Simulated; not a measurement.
```sh
dft run in.yaml --threads 2 --pin off --events-out ev --progress --plain --max-ram 4352MiB
```

```yaml
crystal:
  periodic: [false, false, false]
  atoms:
    - {symbol: Cl, position_ang: [-1.049008, -0.192608, -1.832528]}
    - {symbol: B, position_ang: [-0.675912, -0.116136, -0.060499]}
    - {symbol: C, position_ang: [0.795744, 0.183676, 0.326011]}
    - {symbol: Al, position_ang: [-2.769871, -0.631804, 0.442374]}
    - {symbol: H, position_ang: [0.903340, 0.565848, 1.342799]}
    - {symbol: H, position_ang: [1.317786, -0.785512, 0.302151]}
    - {symbol: H, position_ang: [1.322391, 0.836290, -0.376180]}
basis:
  gaussian: {orbitals: def2-TZVPP}
hamiltonian: {xc: pbe0, dispersion: d4}
output: {orbitals: {seedname: orbitals}}
```

Describe the molecule in this file.

It has 7 atoms: 1 carbon, 3 hydrogen, 1 aluminium, 1 boron and 1 chlorine (CH3AlBCl). This geometry has C1 symmetry. Coordination, clear cases only: 1 C tetrahedral.

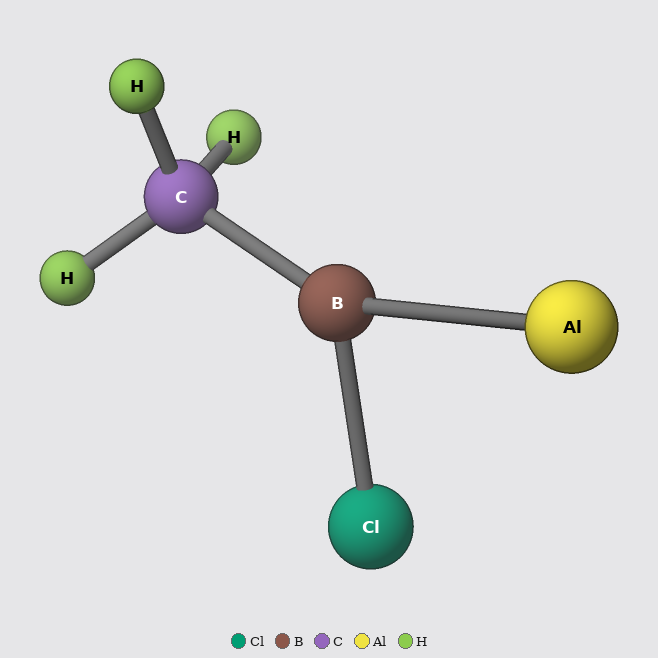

Timing: the PBE0-D4/def2-TZVPP run behind this (7 atoms in its input) needed 2.9 s of wall time on 2 threads of Arm Neoverse V1. The host was shared with other jobs. The program was a development build.
